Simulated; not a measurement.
## C₂H₄AlO: geometry relaxation

The run: geometry relaxation of C₂H₄AlO, multiplicity 2. Method and program: wB97X-V/def2-SVP, UKS.

Figures and captions count atoms from 1; the log counts them from 0 in places.

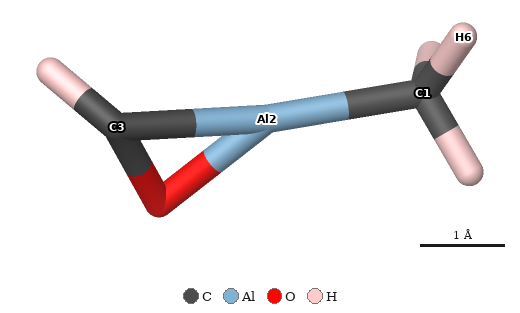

Fig. 1: The input geometry (stick view, seen at a tilt; atoms are numbered from 1 in the order of the input). Sticks mark near contacts. Bond lengths as drawn: Al–C 1.88 to 1.93 Å, Al–O 1.71 Å, C–H 1.09 Å and C–O 1.49 Å.

**The input**
```yaml
crystal:
  periodic: [false, false, false]
  atoms:
    - {symbol: C, position_ang: [-0.670900, 1.320200, -1.081500]}
    - {symbol: Al, position_ang: [0.051300, -0.076700, 0.044200]}
    - {symbol: C, position_ang: [0.678700, -1.280200, 1.349300]}
    - {symbol: O, position_ang: [0.789300, -1.609500, -0.097900]}
    - {symbol: H, position_ang: [0.039700, 1.575000, -1.872100]}
    - {symbol: H, position_ang: [-0.900200, 2.226000, -0.517500]}
    - {symbol: H, position_ang: [-1.591200, 0.976800, -1.562100]}
    - {symbol: H, position_ang: [0.038500, -1.980500, 1.887700]}
basis:
  gaussian:
    orbitals: def2-SVP
magnetization:
  spin_polarized: true
  initial_magnetization: 1
hamiltonian:
  xc: {name: wB97X-V}
relax: {}
```

Machine: 1 thread of Arm Neoverse V1, 112 GiB of memory available, shared host.

Command:
```bash
dft run input.yaml --threads 1 --pin off --max-ram 3480MiB --events-out events.jsonl --progress --plain --runs-dir runs
```

**Output**
```
The last accepted step is kept in runs//last_step.txt (removed where the run ends without a failure and the disk answers)
Functional definition: wB97X-V
  name "wB97X-V"
  parameter omega = 0.3/bohr
  parameter cx = 0.167
  parameter cx1 = 0.603
  parameter cx2 = 1.194
  parameter css0 = 0.556
  parameter css1 = -0.257
  parameter cos0 = 1.219
  parameter cos1 = -1.850
  parameter b = 6.0
  parameter c = 0.01
  exchange = spin_sum(e_x_unif_sr(omega)*poly(b97_u_x, 1 - cx, cx1, cx2)) + cx*exact_x_sr(omega) + exact_x_lr(omega)
  correlation = spin_sum(e_c_pw_same_spin*poly(b97_u_same, css0, css1))
      + integral(e_c_pw_opposite_spin*poly(b97_u_opposite, cos0, cos1)) + vv10(b, c)
852 factors; integrals over basis functions are off by at most 3.1e-4 eV
272 factors; integrals over basis functions are off by at most 4.0e-7 eV
mean field evaluation 1: about -10767.7300 eV, gradient 3.4e1 eV
mean field evaluation 2: about -10767.1277 eV, gradient 3.9e1 eV
mean field evaluation 4: about -10772.8475 eV, gradient 1.4e0 eV
mean field evaluation 8: about -10772.8881 eV, gradient 1.4e-1 eV
mean field evaluation 16: about -10772.8893 eV, gradient 4.5e-4 eV
mean field -10772.88931443 eV, -395.8963801786 hartree, gradient 2.2e-5 eV, S^2 0.756725; 0 other end points of the search recorded, 0 dependent functions left out
the calculation of the forces begins
reference -10772.88931264 eV, -395.8963801130 hartree; 19, 18 occupied and 61, 62 virtual orbitals, 852 factors
relax step   1: F+E_penalty+E_count = -10772.88931443 eV  Δ(F+E_penalty+E_count) = +0.000e0 eV  max|allowed force component| = 1.979e0 eV/Å  Δτ_max = 0.0000 Å  (36 SCF iters, accepted)
these checks for a lower state are left out or cut short: starts, cluster_reference, orbital_swaps, neighbouring_geometries, increment
852 factors; integrals over basis functions are off by at most 3.0e-4 eV
272 factors; integrals over basis functions are off by at most 4.2e-7 eV
mean field -10773.08511103 eV, -395.9035755710 hartree, gradient 1.8e-5 eV, S^2 0.757416; 0 other end points of the search recorded, 0 dependent functions left out
[... from here on the field's lines of each further geometry are left out, up to the last ...]
relax step   2: F+E_penalty+E_count = -10773.08511103 eV  Δ(F+E_penalty+E_count) = -1.958e-1 eV  max|allowed force component| = 1.027e0 eV/Å  Δτ_max = 0.1946 Å  (38 SCF iters, accepted)
relax step   3: F+E_penalty+E_count = -10773.18578524 eV  Δ(F+E_penalty+E_count) = -1.007e-1 eV  max|allowed force component| = 1.104e0 eV/Å  Δτ_max = 0.1252 Å  (39 SCF iters, accepted)
relax step   4: F+E_penalty+E_count = -10773.19610082 eV  Δ(F+E_penalty+E_count) = -1.032e-2 eV  max|allowed force component| = 1.541e0 eV/Å  Δτ_max = 0.1999 Å  (43 SCF iters, accepted)
relax step   5: F+E_penalty+E_count = -10773.31668939 eV  Δ(F+E_penalty+E_count) = -1.206e-1 eV  max|allowed force component| = 2.277e-1 eV/Å  Δτ_max = 0.1442 Å  (40 SCF iters, accepted)
relax step   6: F+E_penalty+E_count = -10773.32263827 eV  Δ(F+E_penalty+E_count) = -5.949e-3 eV  max|allowed force component| = 2.246e-1 eV/Å  Δτ_max = 0.0474 Å  (39 SCF iters, accepted)
relax step   7: F+E_penalty+E_count = -10773.32460702 eV  Δ(F+E_penalty+E_count) = -1.969e-3 eV  max|allowed force component| = 8.756e-2 eV/Å  Δτ_max = 0.0335 Å  (34 SCF iters, accepted)
relax step   8: F+E_penalty+E_count = -10773.32521769 eV  Δ(F+E_penalty+E_count) = -6.107e-4 eV  max|allowed force component| = 1.615e-2 eV/Å  Δτ_max = 0.0217 Å  (35 SCF iters, accepted)
relax step   9: F+E_penalty+E_count = -10773.32529842 eV  Δ(F+E_penalty+E_count) = -8.074e-5 eV  max|allowed force component| = 1.151e-2 eV/Å  Δτ_max = 0.0158 Å  (34 SCF iters, accepted)
relax step  10: F+E_penalty+E_count = -10773.32533800 eV  Δ(F+E_penalty+E_count) = -3.958e-5 eV  max|allowed force component| = 2.018e-2 eV/Å  Δτ_max = 0.0163 Å  (34 SCF iters, accepted)
relax step  11: F+E_penalty+E_count = -10773.32536614 eV  Δ(F+E_penalty+E_count) = -2.813e-5 eV  max|allowed force component| = 2.118e-2 eV/Å  Δτ_max = 0.0163 Å  (36 SCF iters, accepted)
relax step  12: F+E_penalty+E_count = -10773.32538575 eV  Δ(F+E_penalty+E_count) = -1.961e-5 eV  max|allowed force component| = 1.608e-2 eV/Å  Δτ_max = 0.0146 Å  (36 SCF iters, accepted)
the calculation of the forces begins
reference -10773.32539176 eV, -395.9124057248 hartree; 19, 18 occupied and 61, 62 virtual orbitals, 852 factors
relax step  13: F+E_penalty+E_count = -10773.32539354 eV  Δ(F+E_penalty+E_count) = -7.792e-6 eV  max|allowed force component| = 9.404e-3 eV/Å  Δτ_max = 0.0081 Å  (33 SCF iters, accepted)
852 factors; integrals over basis functions are off by at most 3.6e-4 eV
272 factors; integrals over basis functions are off by at most 4.0e-7 eV
mean field evaluation 96: about -10768.3321 eV, gradient 3.3e1 eV
```

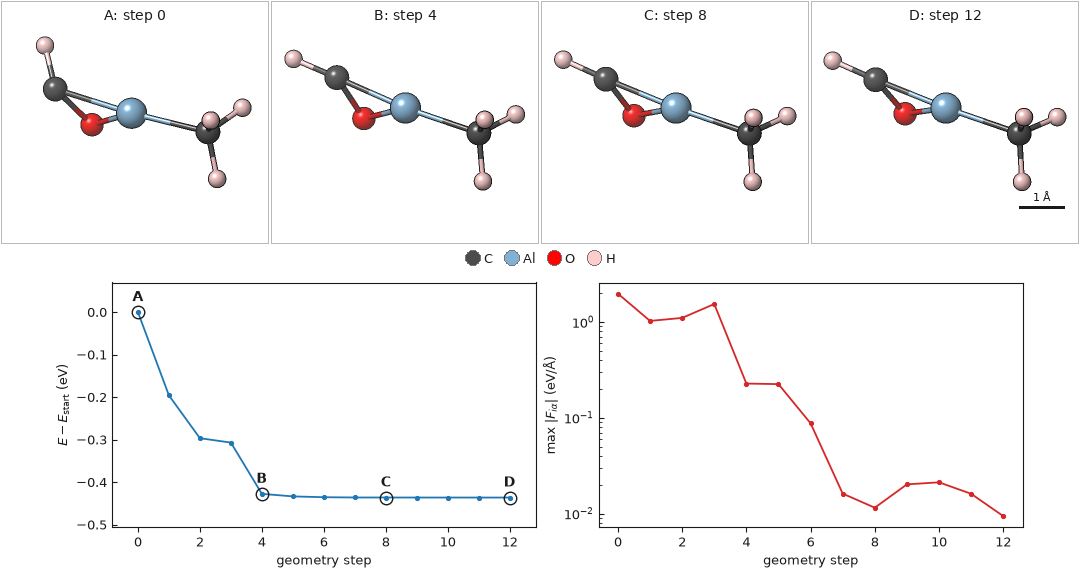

Fig. 2: Frames of the relaxation (ball-and-stick view, seen at a tilt) above the curves, on which the letters mark them (the first geometry is step 0 here and step 1 in the log).

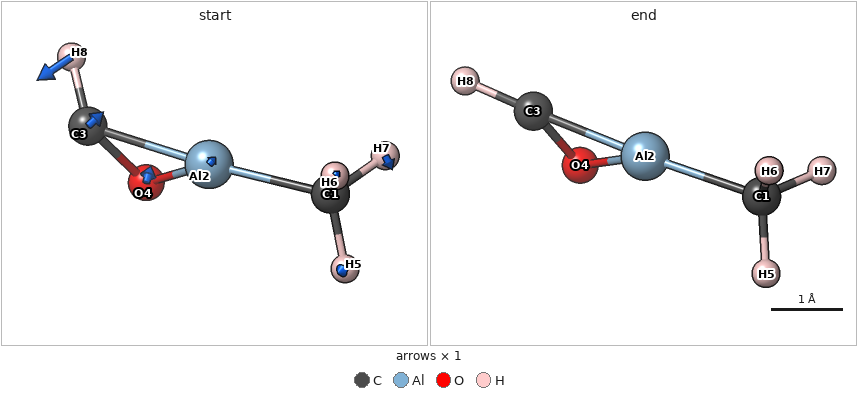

Fig. 3: Before (left) and after (right) the relaxation, at one scale (ball-and-stick view, seen at a tilt). The blue arrows give the displacements, at true length. The atom that moves furthest after the best rigid fit is H8 (0.62 Å). By element the largest moves are H 0.62 Å, C 0.33 Å, O 0.28 Å, Al 0.16 Å. Among the contacts that change: Al2–O4 1.707 → 1.785 Å, Al2–C3 1.883 → 1.805 Å, C3–O4 1.488 → 1.413 Å, C1–H5 1.093 → 1.103 Å. Among the angles that change: Al2–C3–H8 123.8° → 174.9°, Al2–C3–O4 59.5° → 66.1°, O4–C3–H8 112.4° → 119.0°. The energy falls by 0.436 eV in 12 geometry steps. Largest force component: 2 eV/Å at the start, 0.0094 eV/Å at the end. (Atoms are counted from 1 in the order of the input.)

```
mean field -10773.32539354 eV, -395.9124057904 hartree, gradient 2.0e-5 eV, S^2 0.757473; 1 other end points of the search recorded, 0 dependent functions left out
the calculation of the forces begins
reference -10773.32539176 eV, -395.9124057248 hartree; 19, 18 occupied and 61, 62 virtual orbitals, 852 factors
Total energy: -10773.32539176 eV, -395.9124057248 hartree
Atom 0 at    -0.658317     1.363654    -1.110694 Å, force    -0.000698     0.000488    -0.001628 eV/Å
Atom 1 at    -0.103676    -0.097632     0.026074 Å, force     0.000940    -0.003579     0.000944 eV/Å
Atom 2 at     0.361462    -1.324012     1.266572 Å, force     0.000471    -0.002656    -0.008576 eV/Å
Atom 3 at     0.529218    -1.764680    -0.065121 Å, force    -0.001953     0.005141     0.009404 eV/Å
Atom 4 at     0.169033     1.682395    -1.767118 Å, force    -0.001617    -0.000053     0.000336 eV/Å
Atom 5 at    -0.984956     2.237851    -0.524639 Å, force     0.000376    -0.000152    -0.000189 eV/Å
Atom 6 at    -1.495387     1.056166    -1.760177 Å, force     0.002103     0.000515     0.000778 eV/Å
Atom 7 at     0.617823    -2.002642     2.085203 Å, force     0.000378     0.000297    -0.001069 eV/Å
Dipole moment:    -0.257048     0.676968    -0.216947 e Å
```

**Trajectory as extended XYZ (Å, eV, eV/Å), 13 frames, from step=1 to step=13**
```
8
Properties=species:S:1:pos:R:3:forces:R:3 step=1 energy=-10772.88931
C    -0.6709    1.3202   -1.0815    0.1706  -0.2693   0.2273
Al    0.0513   -0.0767    0.0442    0.0873   0.9449   0.2634
C     0.6787   -1.2802    1.3493   -0.7713   0.6367  -1.9792
O     0.7893   -1.6095   -0.0979    0.2887  -0.8737   1.2410
H     0.0397    1.5750   -1.8721    0.2074   0.0999  -0.2598
H    -0.9002    2.2260   -0.5175   -0.0816   0.3046   0.1757
H    -1.5912    0.9768   -1.5621   -0.2925  -0.0960  -0.1587
H     0.0385   -1.9805    1.8877    0.3913  -0.7472   0.4902
8
Properties=species:S:1:pos:R:3:forces:R:3 step=2 energy=-10773.08511
C    -0.6696    1.3421   -1.1026    0.1123  -0.0585   0.0776
Al    0.0286   -0.0523    0.0402   -0.0312   0.3505   0.3378
C     0.6070   -1.2498    1.3569   -1.0267  -1.0014  -0.8699
O     0.7443   -1.6201   -0.0521    0.3062  -0.2331   0.5995
H     0.0530    1.5921   -1.8939    0.0370   0.0435  -0.0723
H    -0.9014    2.2580   -0.5413   -0.0267   0.0874   0.0321
H    -1.5938    0.9994   -1.5930   -0.0744  -0.0264  -0.0370
H     0.1672   -2.1183    1.9359    0.7035   0.8380  -0.0680
8
Properties=species:S:1:pos:R:3:forces:R:3 step=3 energy=-10773.18578
C    -0.6676    1.3543   -1.1117    0.0427   0.0184  -0.0303
Al   -0.0135   -0.0630    0.0305    0.0016   0.1281   0.3414
C     0.5386   -1.2614    1.3329   -0.6888  -1.1039  -0.1035
O     0.7303   -1.6404   -0.0417    0.1810  -0.1221   0.2193
H     0.0710    1.6140   -1.8905   -0.0374  -0.0098   0.0318
H    -0.9065    2.2693   -0.5441    0.0029  -0.0358  -0.0143
H    -1.5882    1.0239   -1.6255    0.0289   0.0216   0.0147
H     0.2711   -2.1455    2.0002    0.4691   1.1035  -0.4591
8
Properties=species:S:1:pos:R:3:forces:R:3 step=4 energy=-10773.19610
C    -0.6622    1.3665   -1.1073    0.0895  -0.2675   0.6426
Al   -0.0896   -0.0192    0.1918   -0.1724   0.6627  -1.5409
C     0.4016   -1.3708    1.2370    0.0457  -0.2238   0.0763
O     0.7004   -1.6348   -0.1199   -0.2806   0.1918   1.0855
H     0.1258    1.5796   -1.8478    0.0520  -0.0647   0.0457
H    -0.9330    2.3098   -0.6077   -0.0173   0.0643  -0.0390
H    -1.5519    1.0111   -1.6551    0.0184  -0.0483   0.0194
H     0.4442   -2.0911    2.0593    0.2646  -0.3146  -0.2897
8
Properties=species:S:1:pos:R:3:forces:R:3 step=5 energy=-10773.31669
C    -0.6587    1.3675   -1.0953   -0.0549   0.0797  -0.1906
Al   -0.0963   -0.0642    0.0550   -0.0128  -0.2070   0.2277
C     0.3070   -1.3592    1.2587    0.0019   0.1309   0.0963
O     0.6382   -1.6815   -0.0737    0.0745  -0.1576  -0.0023
H     0.1455    1.6110   -1.8102    0.0169   0.0833   0.0383
H    -0.9519    2.2828   -0.5581    0.0502   0.0097   0.0084
H    -1.5224    1.0424   -1.7003   -0.0353  -0.0195   0.0255
H     0.5738   -2.0476    2.0740   -0.0405   0.0805  -0.2033
8
Properties=species:S:1:pos:R:3:forces:R:3 step=6 energy=-10773.32264
C    -0.6613    1.3650   -1.1062    0.0132   0.0272   0.0061
Al   -0.1021   -0.0895    0.0327    0.0470  -0.0977  -0.0665
C     0.3298   -1.3325    1.2609    0.1002  -0.2205   0.0788
O     0.6325   -1.7267   -0.0608   -0.1056   0.2246   0.0289
H     0.1465    1.6433   -1.8028    0.0117   0.0153  -0.0174
H    -0.9478    2.2635   -0.5352    0.0034  -0.0316  -0.0011
H    -1.5275    1.0551   -1.7132   -0.0365   0.0102  -0.0289
H     0.5651   -2.0271    2.0747   -0.0335   0.0725   0.0002
8
Properties=species:S:1:pos:R:3:forces:R:3 step=7 energy=-10773.32461
C    -0.6606    1.3602   -1.1147    0.0030  -0.0087   0.0130
Al   -0.1010   -0.1041    0.0176   -0.0445   0.0838  -0.0139
C     0.3376   -1.3302    1.2676   -0.0023   0.0066   0.0260
O     0.6151   -1.7319   -0.0577    0.0395  -0.0876  -0.0449
H     0.1469    1.6610   -1.8033    0.0051   0.0058   0.0188
H    -0.9471    2.2384   -0.5130    0.0008   0.0096  -0.0279
H    -1.5285    1.0734   -1.7326   -0.0021  -0.0087   0.0162
H     0.5729   -2.0158    2.0863    0.0005  -0.0008   0.0128
8
Properties=species:S:1:pos:R:3:forces:R:3 step=8 energy=-10773.32522
C    -0.6606    1.3623   -1.1113   -0.0030   0.0003  -0.0036
Al   -0.1043   -0.1002    0.0234    0.0024  -0.0021   0.0010
C     0.3446   -1.3312    1.2650   -0.0036   0.0060   0.0161
O     0.5961   -1.7410   -0.0627   -0.0030   0.0019  -0.0021
H     0.1542    1.6629   -1.7913    0.0007  -0.0022  -0.0012
H    -0.9581    2.2455   -0.5234   -0.0006   0.0005   0.0042
H    -1.5202    1.0659   -1.7362    0.0044  -0.0023  -0.0010
H     0.5835   -2.0132    2.0865    0.0027  -0.0021  -0.0135
8
Properties=species:S:1:pos:R:3:forces:R:3 step=9 energy=-10773.32530
C    -0.6600    1.3627   -1.1113   -0.0007  -0.0005   0.0068
Al   -0.1045   -0.0985    0.0253    0.0024  -0.0028  -0.0046
C     0.3476   -1.3288    1.2665    0.0055  -0.0115  -0.0090
O     0.5808   -1.7449   -0.0634   -0.0066   0.0107   0.0090
H     0.1578    1.6664   -1.7862    0.0011   0.0005  -0.0003
H    -0.9641    2.2442   -0.5239   -0.0007   0.0006  -0.0028
H    -1.5143    1.0626   -1.7415   -0.0001  -0.0005  -0.0017
H     0.5920   -2.0125    2.0846   -0.0009   0.0035   0.0027
8
Properties=species:S:1:pos:R:3:forces:R:3 step=10 energy=-10773.32534
C    -0.6596    1.3633   -1.1106   -0.0010  -0.0008   0.0046
Al   -0.1049   -0.0975    0.0271    0.0020  -0.0002  -0.0050
C     0.3518   -1.3277    1.2668    0.0043  -0.0094  -0.0202
O     0.5653   -1.7499   -0.0647   -0.0065   0.0114   0.0183
H     0.1617    1.6698   -1.7801    0.0003   0.0006  -0.0009
H    -0.9708    2.2442   -0.5259    0.0002  -0.0027  -0.0006
H    -1.5083    1.0595   -1.7466    0.0004   0.0011  -0.0015
H     0.6001   -2.0107    2.0841    0.0004  -0.0001   0.0053
8
Properties=species:S:1:pos:R:3:forces:R:3 step=11 energy=-10773.32537
C    -0.6592    1.3636   -1.1103   -0.0015   0.0012  -0.0021
Al   -0.1048   -0.0971    0.0273    0.0039  -0.0067   0.0001
C     0.3560   -1.3262    1.2668    0.0026  -0.0073  -0.0212
O     0.5501   -1.7557   -0.0654   -0.0061   0.0126   0.0200
H     0.1651    1.6744   -1.7743   -0.0021   0.0000   0.0004
H    -0.9770    2.2423   -0.5261    0.0004  -0.0024   0.0005
H    -1.5027    1.0576   -1.7522    0.0025   0.0018   0.0003
H     0.6077   -2.0078    2.0843    0.0003   0.0008   0.0020
8
Properties=species:S:1:pos:R:3:forces:R:3 step=12 energy=-10773.32539
C    -0.6586    1.3637   -1.1104   -0.0014   0.0021  -0.0033
Al   -0.1042   -0.0975    0.0266    0.0028  -0.0046   0.0013
C     0.3596   -1.3248    1.2667    0.0013  -0.0055  -0.0155
O     0.5366   -1.7615   -0.0653   -0.0040   0.0093   0.0161
H     0.1676    1.6795   -1.7697   -0.0015  -0.0006   0.0008
H    -0.9822    2.2398   -0.5255    0.0006  -0.0027   0.0005
H    -1.4979    1.0565   -1.7573    0.0019   0.0012   0.0008
H     0.6142   -2.0046    2.0849    0.0003   0.0008  -0.0006
8
Properties=species:S:1:pos:R:3:forces:R:3 step=13 energy=-10773.32539
C    -0.6583    1.3637   -1.1107   -0.0007   0.0005  -0.0016
Al   -0.1037   -0.0976    0.0261    0.0009  -0.0036   0.0009
C     0.3615   -1.3240    1.2666    0.0005  -0.0027  -0.0086
O     0.5292   -1.7647   -0.0651   -0.0020   0.0051   0.0094
H     0.1690    1.6824   -1.7671   -0.0016  -0.0001   0.0003
H    -0.9850    2.2379   -0.5246    0.0004  -0.0002  -0.0002
H    -1.4954    1.0562   -1.7602    0.0021   0.0005   0.0008
H     0.6178   -2.0026    2.0852    0.0004   0.0003  -0.0011
```

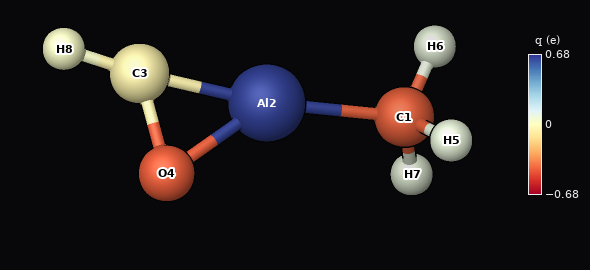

Fig. 4: Mulliken charges, as the colour of each atom (ball-and-stick view, seen at a tilt; atoms are numbered from 1 in the order of the input). By element: C −0.42 to −0.05, Al +0.65, O −0.43 and H +0.02 to +0.08 e.

**Key numbers**

| quantity | value |
| --- | --- |
| outcome | converged |
| total energy | −395.912406 hartree |
| basis functions | 80 |
| largest force | 0.011 eV/Å |
| ⟨S²⟩ | 0.757 |
| SCF solution under orbital rotations | stable |
| dipole moment | 3.63 D |
| wall time | 3.4 min |
| peak memory | 0.32 GiB |
